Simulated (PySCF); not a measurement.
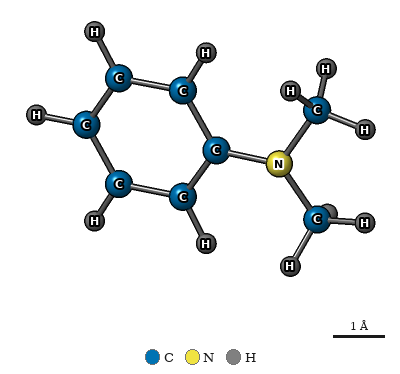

C8H11N, before the relaxation. A ball-and-stick model, seen at a tilt.

The start comes from GFN2-xTB.

Theory: PBE0-D3(BJ)/def2-SVP geometry optimisation, gas phase (PySCF 2.14.0, density-fitted response routines).

```xyz
20

C    -2.0614    0.9494   -0.7165
N    -1.3274   -0.0176    0.0644
C    -1.9782   -1.2825    0.3108
C     0.0520    0.0460    0.0931
C     0.7411    1.1743   -0.3721
C     2.1174    1.2524   -0.2946
C     2.8605    0.2143    0.2389
C     2.1955   -0.9091    0.6974
C     0.8194   -0.9984    0.6267
H    -3.1273    0.7555   -0.6183
H    -1.7995    0.9138   -1.7816
H    -1.8730    1.9574   -0.3440
H    -3.0559   -1.1514    0.2387
H    -1.7529   -1.6320    1.3199
H    -1.6744   -2.0565   -0.4057
H     0.2061    2.0064   -0.7999
H     2.6144    2.1391   -0.6624
H     3.9365    0.2786    0.2928
H     2.7549   -1.7344    1.1147
H     0.3473   -1.8946    0.9945
```

Where does the relaxation end?

Answer. H11 moves most after the best rigid fit: 0.088 Å. Largest moves by element: H 0.088 Å, N 0.076 Å, C 0.026 Å. Some distances before and after: C5–H16 1.078 → 1.090 Å, C4–C5 1.402 → 1.412 Å, C1–H11 1.097 → 1.108 Å, C5–C6 1.381 → 1.391 Å. Among the angles between lasting bonds that change: C1–N2–C3 116.7° → 119.0°. Over 6 geometry steps the energy falls by 1.25 kcal/mol. The largest force component goes from 0.47 to 0.021 eV/Å. The run took roughly 100 core-seconds on a shared host.

Step by step:

```json
{"step": "0", "E − E(0), kcal/mol": "0.00", "largest force component, eV/Å": "0.4671"}
{"step": "1", "E − E(0), kcal/mol": "-1.21", "largest force component, eV/Å": "0.1454"}
{"step": "2", "E − E(0), kcal/mol": "-1.23", "largest force component, eV/Å": "0.0815"}
{"step": "3", "E − E(0), kcal/mol": "-1.22", "largest force component, eV/Å": "0.0985"}
{"step": "4", "E − E(0), kcal/mol": "-1.24", "largest force component, eV/Å": "0.0445"}
{"step": "5", "E − E(0), kcal/mol": "-1.24", "largest force component, eV/Å": "0.0566"}
{"step": "6", "E − E(0), kcal/mol": "-1.25", "largest force component, eV/Å": "0.0207"}
```

The structure at the end:

```xyz
20

C    -2.0626    0.9599   -0.7157
N    -1.3267   -0.0494   -0.0043
C    -1.9783   -1.2894    0.3179
C     0.0485    0.0358    0.0698
C     0.7419    1.1742   -0.3972
C     2.1263    1.2596   -0.2970
C     2.8754    0.2228    0.2562
C     2.2039   -0.9128    0.7052
C     0.8201   -1.0153    0.6129
H    -3.1373    0.7577   -0.6233
H    -1.8136    0.9997   -1.7948
H    -1.8820    1.9635   -0.2957
H    -3.0656   -1.1553    0.2526
H    -1.7503   -1.6104    1.3481
H    -1.6943   -2.1182   -0.3607
H     0.1968    2.0051   -0.8442
H     2.6269    2.1587   -0.6662
H     3.9622    0.2953    0.3296
H     2.7663   -1.7460    1.1350
H     0.3371   -1.9248    0.9688
```

After the run, drawn alike:

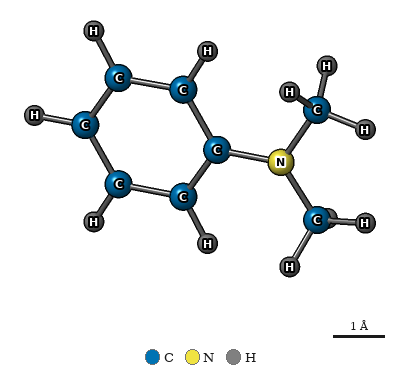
